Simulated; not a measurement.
# Anchor groups on 1,4-phenylene between Au (111), adatom

How much does the anchor group change the conductance?

**Method.** Plane waves with PAW datasets, PBE, no spin-orbit coupling. The bridge and the tips are relaxed, the rest of the electrodes held; T(E) comes from matching to semi-infinite leads, and G is the program's own average at 300 K. Faces are 3×3 cells of 74 metal atoms in all. The error column is the largest term of the program's estimate.

The runs side by side:

| ends | G (G₀) | error term of G (%) |
| --- | --- | --- |
| amine ends | 0.026 | 41 |
| methyl sulfide ends | 0.036 | 72 |
| isocyanide ends | 0.045 | 32 |
| direct metal-carbon ends | 0.15 | 10 |
| thiolate ends | 0.54 | 29 |

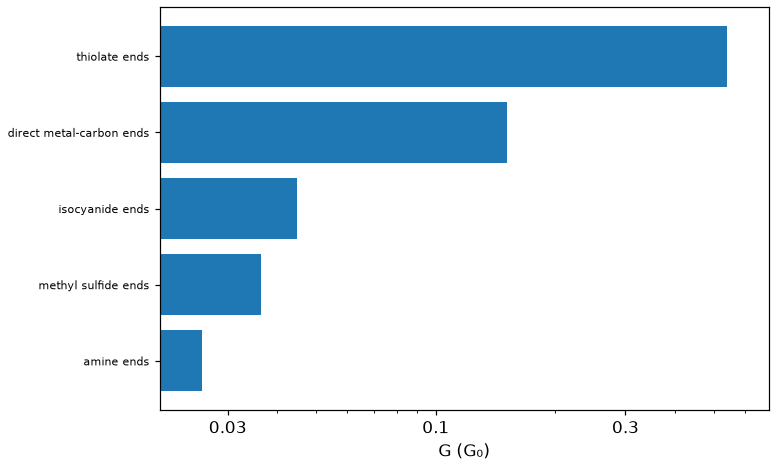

Conductance, on a logarithmic axis.

**Reading.** The conductance runs from 0.026 G₀ (amine ends) to 0.54 G₀ (thiolate ends), a factor of 21.

**Limits.** One built geometry a row, whose anchor torsions and contact lengths can move G severalfold; rows with an error term over 50 % are rough, and junctions over 400 %, saturated chains with a gauche kink, phenylene ethynylenes twisted by over 30°, acetylide ends, chain electrodes and runs without the program's own G are left out. Semilocal functionals put frontier levels too near the Fermi level, so values are too high as a rule, most of all where a resonance reaches the Fermi level. No row is spin-polarised. Runs on some systems are kept out of this data set and are not in the table, so it may lack members of the series.

Measured cost of this study's runs, whether or not they are used above (SCF, transmission and DOS, PBE, k-mesh 4×4×1, cutoff 420 eV), all on 1 × NVIDIA GB200 (shared by up to 2 runs) with 16 threads of Arm Neoverse V2, shared host:

| formula | atoms | wall time |
| --- | --- | --- |
| H4Au37C3N | 90 | 3 min |
| H5Au37C4S | 94 | 3.7 min |
| H2Au37C4N | 88 | 2.2 min |
| H2Au37C3 | 84 | 5.6 min |
| H2Au37C3S | 86 | 3.1 min |
